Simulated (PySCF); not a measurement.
# Al2Br6: NMR shieldings

Wanted: NMR shieldings for Al2Br6 (`[Br][Al-]1([Br])[Br+][Al-]([Br])([Br])[Br+]1`).

Programs: PySCF 2.14.0, with routines of our own; each step states its level. All values are computed. Atoms count from 0.

## 1. The system as given

8 atoms, charge 0, multiplicity 1; geometry from: GFN2-xTB.

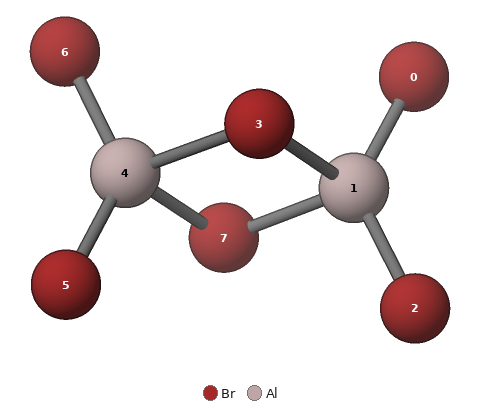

The starting geometry (bromine red, aluminium light grey); sticks join atoms by distance alone.

## 2. Optimising the geometry at PBE0-D3(BJ)/def2-SVP

Job settings and geometry (Å):

```
{"job": {"xc": "PBE0", "basis": "def2-SVP", "d3": "d3bj", "grid": 1, "maxiter": 30, "shake": 0.01, "kind": "geom"}, "charge": 0, "multiplicity": 1}
Br     1.804970     2.764760    -0.185500
Al     1.632470     0.601230     0.272310
Br     3.204200    -0.937450     0.609560
Br     0.011480     0.361740     2.089910
Al    -1.639410    -0.610180     0.469040
Br    -1.796320    -2.783520     0.936800
Br    -3.204190     0.943790     0.132630
Br     0.041940    -0.359510    -1.342370
```

Command:

```
$ OMP_NUM_THREADS=1 python heavy_run.py task.json out
```

One launch serves the whole session: the jobs run in the order shown.

Output:

```text
step   0  E = -15926.23223358  max force = 0.017535
step   1  E = -15926.23620983  max force = 0.001851
step   2  E = -15926.23628154  max force = 0.001762
step   3  E = -15926.23626827  max force = 0.000660
step   4  E = -15926.23624179  max force = 0.000832
step   5  E = -15926.23624521  max force = 0.001109
step   6  E = -15926.23625785  max force = 0.001052
step   7  E = -15926.23627286  max force = 0.000969
step   8  E = -15926.23629174  max force = 0.000842
step   9  E = -15926.23631410  max force = 0.000683
step  10  E = -15926.23633197  max force = 0.000697
step  11  E = -15926.23634653  max force = 0.000716
step  12  E = -15926.23635762  max force = 0.000734
step  13  E = -15926.23637781  max force = 0.000790
step  14  E = -15926.23638677  max force = 0.000798
step  15  E = -15926.23638959  max force = 0.000801
step  16  E = -15926.23639084  max force = 0.000802
step  17  E = -15926.23639150  max force = 0.000803
step  18  E = -15926.23639181  max force = 0.000803
step  19  E = -15926.23639212  max force = 0.000804
step  20  E = -15926.23639244  max force = 0.000804
step  21  E = -15926.23639276  max force = 0.000804
step  22  E = -15926.23639307  max force = 0.000804
step  23  E = -15926.23639340  max force = 0.000805
step  24  E = -15926.23639372  max force = 0.000805
step  25  E = -15926.23639405  max force = 0.000806
step  26  E = -15926.23639438  max force = 0.000806
step  27  E = -15926.23639471  max force = 0.000806
step  28  E = -15926.23639504  max force = 0.000806
step  29  E = -15926.23639538  max force = 0.000807
step  30  E = -15926.23639571  max force = 0.000807
optimisation not converged
```

Run time: 36 min. Hardware: 1 thread of Arm Neoverse V1, shared host; peak memory 2.2 GiB.

Step by step:

```tsv
step	energy from step 0 (eV)	largest force component (eV/Å)
0	0.0000	0.9017
1	-0.1082	0.0952
2	-0.1102	0.0906
3	-0.1098	0.0339
4	-0.1091	0.0428
5	-0.1092	0.0570
6	-0.1095	0.0541
7	-0.1099	0.0498
8	-0.1104	0.0433
9	-0.1110	0.0351
10	-0.1115	0.0358
11	-0.1119	0.0368
12	-0.1122	0.0377
13	-0.1128	0.0406
14	-0.1130	0.0410
15	-0.1131	0.0412
16	-0.1131	0.0412
17	-0.1131	0.0413
18	-0.1132	0.0413
19	-0.1132	0.0413
20	-0.1132	0.0413
21	-0.1132	0.0413
22	-0.1132	0.0413
23	-0.1132	0.0414
24	-0.1132	0.0414
25	-0.1132	0.0414
26	-0.1132	0.0414
27	-0.1132	0.0414
28	-0.1132	0.0414
29	-0.1132	0.0415
30	-0.1133	0.0415
```

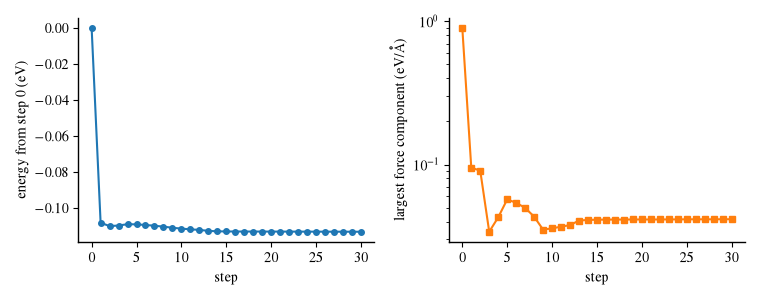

Energy and largest force along the relaxation.

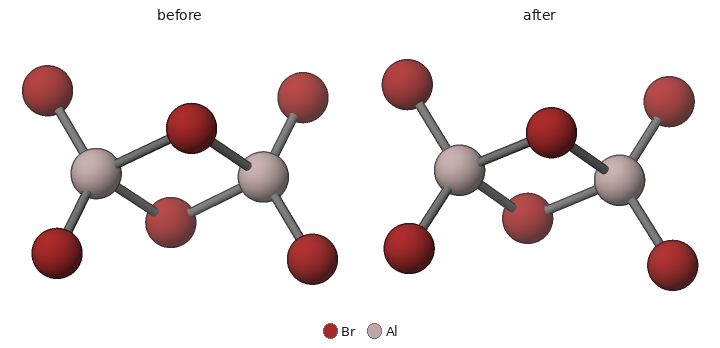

Before and after, at one scale.

Distances of close pairs at the start and the end, largest changes first:

```tsv
bond	before (Å)	after (Å)	change (Å)
Br3–Al4	2.509	2.435	-0.075
Al4–Br7	2.484	2.438	-0.047
Al1–Br7	2.462	2.435	-0.027
Br0–Al1	2.218	2.239	+0.021
Al1–Br2	2.225	2.239	+0.013
Al4–Br5	2.229	2.239	+0.011
Al1–Br3	2.447	2.437	-0.010
Al4–Br6	2.231	2.238	+0.007
```

The end geometry stands in the next job.

The optimisation stopped before it met its thresholds, so this geometry is not quite a stationary point, and what follows inherits that.

```tsv
at the end point	value
point group (found at 0.08 Å tolerance)	D2h
rotational constants (GHz, main isotopes)	0.296, 0.166, 0.134
dipole moment (D)	0.01
```

## 3. NMR shieldings: PBE/pcSseg-1 Br:us-x2c-TZVPall-2c, spin–orbit

Job settings and geometry (Å):

```
{"job": {"kind": "hnmr", "xc": "PBE", "basis": {"default": "pcSseg-1", "Br": "us-x2c-TZVPall-2c"}, "rel": "so"}, "charge": 0, "multiplicity": 1}
Br     1.973292     2.695290    -0.109494
Al     1.594525     0.517212     0.247153
Br     3.253499    -0.977677     0.404059
Br     0.056711     0.260064     2.120458
Al    -1.580371    -0.523054     0.497419
Br    -1.977535    -2.698097     0.852618
Br    -3.225705     0.986737     0.344304
Br    -0.037852    -0.278920    -1.374162
```

Level: PBE/pcSseg-1 Br:us-x2c-TZVPall-2c GIAO NMR shielding, X2C with spin-orbit coupling, screened-nuclear two-electron part, Gaussian nuclei, gas phase.

Output:

```text
spin-free SCF
coarse grid: 56696 points
cycle   1  E = -16121.2837836695  dE =  3.260e-01  |g| = 6.932e-01  |ddm| = 3.863e+00
cycle   2  E = -16121.1812026420  dE =  1.026e-01  |g| = 7.648e-01  |ddm| = 1.588e+00
cycle   3  E = -16121.3116972904  dE = -1.305e-01  |g| = 3.950e-01  |ddm| = 1.266e+00
cycle   4  E = -16121.3484068396  dE = -3.671e-02  |g| = 2.742e-02  |ddm| = 3.538e-01
cycle   5  E = -16121.3484704734  dE = -6.363e-05  |g| = 2.187e-02  |ddm| = 4.059e-02
cycle   6  E = -16121.3485767100  dE = -1.062e-04  |g| = 3.162e-03  |ddm| = 1.975e-02
cycle   7  E = -16121.3485779125  dE = -1.203e-06  |g| = 3.972e-04  |ddm| = 2.542e-03
final grid: 102224 points
cycle   8  E = -16121.3481463290  dE = -4.272e-07  |g| = 6.768e-04  |ddm| = 3.120e-03
cycle   9  E = -16121.3481459969  dE =  3.320e-07  |g| = 1.247e-03  |ddm| = 1.893e-03
cycle  10  E = -16121.3481464406  dE = -4.437e-07  |g| = 1.703e-04  |ddm| = 1.339e-03
cycle  11  E = -16121.3481464443  dE = -3.722e-09  |g| = 1.276e-05  |ddm| = 1.239e-04
converged SCF energy = -16121.3481464443
two-component SCF
cycle   1  E = -16120.9551343039  dE = -1.612e+04  |FDS-SDF| = 2.199e+01
cycle   2  E = -16121.8017494844  dE = -8.466e-01  |FDS-SDF| = 2.121e-02
cycle   3  E = -16121.8017497782  dE = -2.938e-07  |FDS-SDF| = 4.314e-03
cycle   4  E = -16121.8017488795  dE =  8.987e-07  |FDS-SDF| = 3.335e-03
cycle   5  E = -16121.8017507981  dE = -1.919e-06  |FDS-SDF| = 1.106e-03
cycle   6  E = -16121.8017510972  dE = -2.992e-07  |FDS-SDF| = 7.594e-05
cycle   7  E = -16121.8017510982  dE = -9.968e-10  |FDS-SDF| = 2.246e-05
converged, E = -16121.8017510982

Field gradients (au) and densities at the nuclei (bohr^-3)
atom        Vxx        Vyy        Vzz        centre      nuclear mean
  0 Br    -1.6058    -1.9182     3.5239      39290.421      39261.865
  1 Al     0.0702     0.3188    -0.3890       1260.544       1260.530
  2 Br    -1.6039    -1.9210     3.5249      39290.422      39261.867
  3 Br     1.2162     1.8421    -3.0583      39290.612      39262.057
  4 Al     0.0704     0.3190    -0.3894       1260.544       1260.530
  5 Br    -1.6045    -1.9195     3.5240      39290.421      39261.865
  6 Br    -1.6046    -1.9191     3.5237      39290.422      39261.867
  7 Br     1.2141     1.8445    -3.0586      39290.613      39262.057
without picture change
  0 Br                           3.6375                     60063.744
  2 Br                           3.6384                     60063.746
  3 Br                          -3.1575                     60064.041
  5 Br                           3.6376                     60063.744
  6 Br                           3.6372                     60063.746
  7 Br                          -3.1578                     60064.041

Core orbital energies (eV)
atom   shell        mean    spread
  0 Br 1s       -13302.692   0.000
  0 Br 2s        -1731.644   0.000
  0 Br 3s         -237.165   0.000
  0 Br 4s          -20.191   0.000
  0 Br 2p1/2     -1559.084   0.000
  0 Br 2p3/2     -1512.155   0.035
  0 Br 3p1/2      -177.243   0.000
  0 Br 3p3/2      -170.454   0.108
  0 Br 3d3/2       -66.627   0.115
  0 Br 3d5/2       -65.598   0.153
  1 Al 1s        -1512.770   0.000
  1 Al 2s         -109.873   0.000
  1 Al 2p1/2       -71.694   0.000
  1 Al 2p3/2       -71.267   0.049
  2 Br 1s       -13302.703   0.000
  2 Br 2s        -1731.655   0.000
  2 Br 3s         -237.176   0.000
  2 Br 4s          -20.201   0.000
  2 Br 2p1/2     -1559.095   0.000
  2 Br 2p3/2     -1512.166   0.035
  2 Br 3p1/2      -177.254   0.000
  2 Br 3p3/2      -170.465   0.108
  2 Br 3d3/2       -66.638   0.116
  2 Br 3d5/2       -65.608   0.153
  3 Br 1s       -13303.996   0.000
  3 Br 2s        -1732.948   0.000
  3 Br 3s         -238.469   0.000
  3 Br 4s          -21.504   0.000
  3 Br 2p1/2     -1560.388   0.000
  3 Br 2p3/2     -1513.459   0.031
  3 Br 3p1/2      -178.546   0.000
  3 Br 3p3/2      -171.758   0.091
  3 Br 3d3/2       -67.930   0.098
  3 Br 3d5/2       -66.902   0.126
  4 Al 1s        -1512.770   0.000
  4 Al 2s         -109.873   0.000
  4 Al 2p1/2       -71.695   0.000
  4 Al 2p3/2       -71.268   0.049
  5 Br 1s       -13302.694   0.000
  5 Br 2s        -1731.646   0.000
  5 Br 3s         -237.167   0.000
  5 Br 4s          -20.192   0.000
  5 Br 2p1/2     -1559.086   0.000
  5 Br 2p3/2     -1512.157   0.035
  5 Br 3p1/2      -177.245   0.000
  5 Br 3p3/2      -170.456   0.108
  5 Br 3d3/2       -66.629   0.116
  5 Br 3d5/2       -65.600   0.153
  6 Br 1s       -13302.703   0.000
  6 Br 2s        -1731.655   0.000
  6 Br 3s         -237.176   0.000
  6 Br 4s          -20.202   0.000
  6 Br 2p1/2     -1559.095   0.000
  6 Br 2p3/2     -1512.166   0.035
  6 Br 3p1/2      -177.254   0.000
  6 Br 3p3/2      -170.465   0.108
  6 Br 3d3/2       -66.638   0.116
  6 Br 3d5/2       -65.608   0.153
  7 Br 1s       -13303.998   0.000
  7 Br 2s        -1732.951   0.000
  7 Br 3s         -238.471   0.000
  7 Br 4s          -21.505   0.000
  7 Br 2p1/2     -1560.390   0.000
  7 Br 2p3/2     -1513.461   0.031
  7 Br 3p1/2      -178.549   0.000
  7 Br 3p3/2      -171.760   0.091
  7 Br 3d3/2       -67.932   0.098
  7 Br 3d5/2       -66.904   0.126

Shielding tensors (ppm)
atom      isotropic    diamagn.    paramagn.     s11        s22        s33       span
  0 Br     2741.53     2987.17     -245.64    2567.77    2588.77    3068.06     500.29
  1 Al      481.37      781.94     -300.57     429.63     437.96     576.51     146.88
  2 Br     2745.24     2987.04     -241.80    2572.49    2591.62    3071.61     499.12
  3 Br     2475.98     2991.42     -515.43    2293.70    2523.61    2610.65     316.95
  4 Al      481.36      781.89     -300.53     429.59     437.91     576.60     147.00
  5 Br     2742.15     2987.01     -244.86    2568.26    2589.31    3068.90     500.64
  6 Br     2744.71     2987.10     -242.39    2572.14    2591.28    3070.72     498.58
  7 Br     2476.60     2992.66     -516.06    2294.76    2524.24    2610.80     316.04
```

Run time: 9.3 min. Hardware: 1 thread of Arm Neoverse V1, shared host; peak memory 3.4 GiB.

From this job:

```tsv
quantity	value
energy from spin-orbit coupling	-0.4536 Eh
```

Orbitals, density, ELF and potential are computed afterwards from the orbital file.

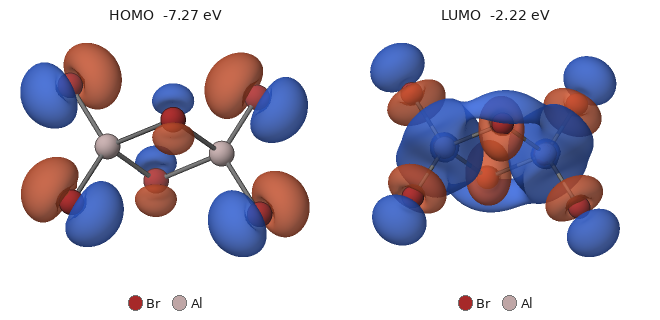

Frontier orbitals at PBE/us-x2c-TZVPall-2c+pcSseg-1; each surface holds 70 % of the orbital's density, blue and red mark the sign.

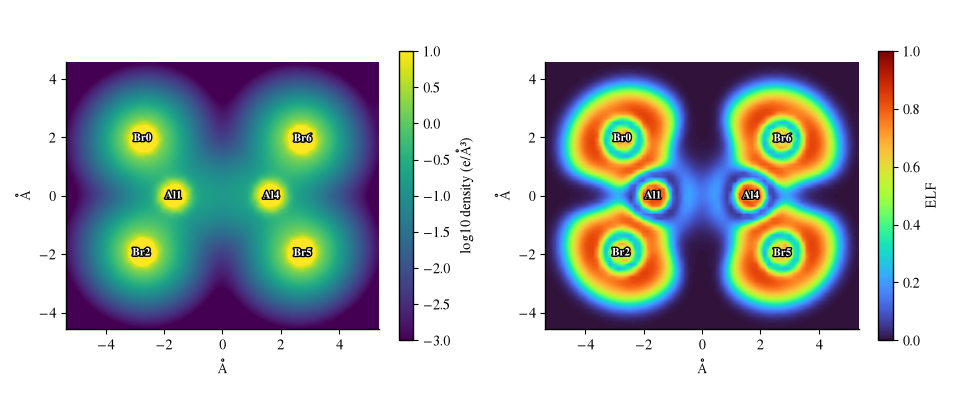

Density (left) and ELF (right) in a plane through or near 6 of the atoms.

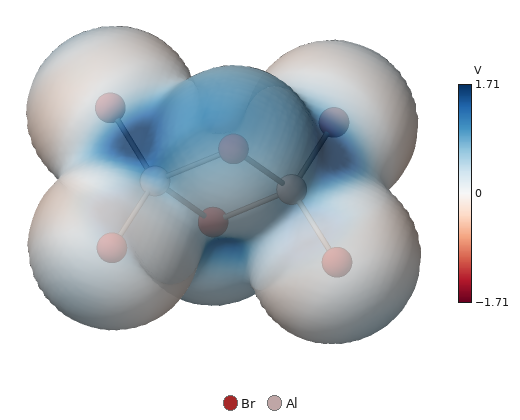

The potential that a unit positive charge feels on the 0.002 e/bohr³ surface, from -0.23 V near Br0 to 1.71 V near Al1.

## 4. NMR shieldings: PBE/pcSseg-1 Br:us-x2c-TZVPall-2c, spin-free

The job, as its differences from that of step 3:

```diff
@@ -1,2 +1,2 @@
-{"job": {"kind": "hnmr", "xc": "PBE", "basis": {"default": "pcSseg-1", "Br": "us-x2c-TZVPall-2c"}, "rel": "so"}, "charge": 0, "multiplicity": 1}
+{"job": {"kind": "hnmr", "xc": "PBE", "basis": {"default": "pcSseg-1", "Br": "us-x2c-TZVPall-2c"}, "rel": "sf"}, "charge": 0, "multiplicity": 1}
 Br     1.973292     2.695290    -0.109494
```

With the program's defaults for keys left out, this is: PBE/pcSseg-1 Br:us-x2c-TZVPall-2c GIAO NMR shielding, spin-free X2C, Gaussian nuclei, gas phase.

Output:

```text
spin-free SCF
coarse grid: 56696 points
cycle   1  E = -16121.2837836695  dE =  3.260e-01  |g| = 6.932e-01  |ddm| = 3.863e+00
cycle   2  E = -16121.1812026420  dE =  1.026e-01  |g| = 7.648e-01  |ddm| = 1.588e+00
cycle   3  E = -16121.3116972904  dE = -1.305e-01  |g| = 3.950e-01  |ddm| = 1.266e+00
cycle   4  E = -16121.3484068396  dE = -3.671e-02  |g| = 2.742e-02  |ddm| = 3.538e-01
cycle   5  E = -16121.3484704734  dE = -6.363e-05  |g| = 2.187e-02  |ddm| = 4.059e-02
cycle   6  E = -16121.3485767100  dE = -1.062e-04  |g| = 3.162e-03  |ddm| = 1.975e-02
cycle   7  E = -16121.3485779125  dE = -1.203e-06  |g| = 3.972e-04  |ddm| = 2.542e-03
final grid: 102224 points
cycle   8  E = -16121.3481463290  dE = -4.272e-07  |g| = 6.768e-04  |ddm| = 3.120e-03
cycle   9  E = -16121.3481459969  dE =  3.320e-07  |g| = 1.247e-03  |ddm| = 1.893e-03
cycle  10  E = -16121.3481464406  dE = -4.437e-07  |g| = 1.703e-04  |ddm| = 1.339e-03
cycle  11  E = -16121.3481464443  dE = -3.722e-09  |g| = 1.276e-05  |ddm| = 1.239e-04
converged SCF energy = -16121.3481464443
check of the scalar solution
cycle   1  E = -16121.3481464440  dE = -1.612e+04  |FDS-SDF| = 1.276e-05
cycle   2  E = -16121.3481464444  dE = -4.147e-10  |FDS-SDF| = 1.538e-05
converged, E = -16121.3481464444

Field gradients (au) and densities at the nuclei (bohr^-3)
atom        Vxx        Vyy        Vzz        centre      nuclear mean
  0 Br    -1.6088    -1.9218     3.5306      39287.746      39259.190
  1 Al     0.0703     0.3192    -0.3895       1260.541       1260.528
  2 Br    -1.6070    -1.9246     3.5315      39287.748      39259.192
  3 Br     1.2190     1.8447    -3.0637      39287.937      39259.381
  4 Al     0.0705     0.3195    -0.3899       1260.541       1260.528
  5 Br    -1.6075    -1.9231     3.5307      39287.746      39259.190
  6 Br    -1.6076    -1.9227     3.5304      39287.748      39259.192
  7 Br     1.2170     1.8470    -3.0639      39287.937      39259.381
without picture change
  0 Br                           3.6458                     60064.278
  2 Br                           3.6468                     60064.281
  3 Br                          -3.1637                     60064.574
  5 Br                           3.6459                     60064.279
  6 Br                           3.6456                     60064.281
  7 Br                          -3.1640                     60064.575

Core orbital energies (eV)
atom   shell        mean    spread
  0 Br 1s       -13302.896   0.000
  0 Br 2s        -1731.680   0.000
  0 Br 3s         -237.172   0.000
  0 Br 4s          -20.192   0.000
  0 Br 2p        -1527.549   0.054
  0 Br 3p         -172.680   0.166
  0 Br 3d          -66.012   0.173
  1 Al 1s        -1512.779   0.000
  1 Al 2s         -109.881   0.000
  1 Al 2p          -71.418   0.082
  2 Br 1s       -13302.906   0.000
  2 Br 2s        -1731.691   0.000
  2 Br 3s         -237.183   0.000
  2 Br 4s          -20.203   0.000
  2 Br 2p        -1527.560   0.054
  2 Br 3p         -172.691   0.166
  2 Br 3d          -66.023   0.173
  3 Br 1s       -13304.202   0.000
  3 Br 2s        -1732.987   0.000
  3 Br 3s         -238.478   0.000
  3 Br 4s          -21.508   0.000
  3 Br 2p        -1528.856   0.048
  3 Br 3p         -173.986   0.143
  3 Br 3d          -67.319   0.141
  4 Al 1s        -1512.780   0.000
  4 Al 2s         -109.882   0.000
  4 Al 2p          -71.419   0.082
  5 Br 1s       -13302.898   0.000
  5 Br 2s        -1731.682   0.000
  5 Br 3s         -237.174   0.000
  5 Br 4s          -20.194   0.000
  5 Br 2p        -1527.551   0.054
  5 Br 3p         -172.682   0.166
  5 Br 3d          -66.014   0.173
  6 Br 1s       -13302.906   0.000
  6 Br 2s        -1731.691   0.000
  6 Br 3s         -237.183   0.000
  6 Br 4s          -20.204   0.000
  6 Br 2p        -1527.560   0.054
  6 Br 3p         -172.691   0.166
  6 Br 3d          -66.023   0.173
  7 Br 1s       -13304.205   0.000
  7 Br 2s        -1732.989   0.000
  7 Br 3s         -238.481   0.000
  7 Br 4s          -21.510   0.000
  7 Br 2p        -1528.858   0.048
  7 Br 3p         -173.988   0.143
  7 Br 3d          -67.321   0.141

Shielding tensors (ppm)
atom      isotropic    diamagn.    paramagn.     s11        s22        s33       span
  0 Br     2444.86     3136.33     -691.47    2243.82    2263.02    2827.73     583.91
  1 Al      418.99      790.14     -371.15     344.59     371.71     540.67     196.08
  2 Br     2448.64     3136.20     -687.55    2248.63    2265.95    2831.34     582.71
  3 Br     2178.49     3139.78     -961.28    1960.94    2257.71    2316.84     355.90
  4 Al      418.99      790.10     -371.11     344.55     371.66     540.77     196.22
  5 Br     2445.49     3136.17     -690.69    2244.32    2263.56    2828.57     584.26
  6 Br     2448.11     3136.26     -688.15    2248.32    2265.57    2830.44     582.12
  7 Br     2178.96     3141.27     -962.31    1961.28    2258.33    2317.27     355.99
```

Run time: 2.4 min. Hardware: 1 thread of Arm Neoverse V1, shared host; peak memory 2.6 GiB.

## 5. Shieldings side by side

```tsv
run	Br7	Br3	Br0	Br5	Br6	Br2	Al1	time
step 3, PBE/pcSseg-1 Br:us-x2c-TZVPall-2c, spin–orbit	2476.6	2476.0	2741.5	2742.2	2744.7	2745.2	481.4	9.3 min
step 4, PBE/pcSseg-1 Br:us-x2c-TZVPall-2c, spin-free	2179.0	2178.5	2444.9	2445.5	2448.1	2448.6	419.0	2.4 min
```

## 6. What came out

| quantity | value |
| --- | --- |
| point group | D2h |
| rotational constants (main isotopes) | 0.30, 0.17, 0.13 GHz |
| energy from spin-orbit coupling (step 3, PBE/pcSseg-1 Br:us-x2c-TZVPall-2c, spin–orbit) | -0.4536 Eh |
| shieldings (step 3, PBE/pcSseg-1 Br:us-x2c-TZVPall-2c, spin–orbit) | Br0 2741.5, Al1 481.4, Br2 2745.2, Br3 2476.0, Al4 481.4, Br5 2742.2, Br6 2744.7, Br7 2476.6 ppm |
| surface potential, least and greatest | -0.23 V and 1.71 V |
| shieldings (step 4, PBE/pcSseg-1 Br:us-x2c-TZVPall-2c, spin-free) | Br0 2444.9, Al1 419.0, Br2 2448.6, Br3 2178.5, Al4 419.0, Br5 2445.5, Br6 2448.1, Br7 2179.0 ppm |

Relaxing lowered the energy by 0.113 eV in 30 steps; the close pair that moved most is Br3–Al4, from 2.509 to 2.435 Å. Br7 (with its equivalent atoms) moves most between the runs, by 298 ppm; the labels say what changes from run to run.
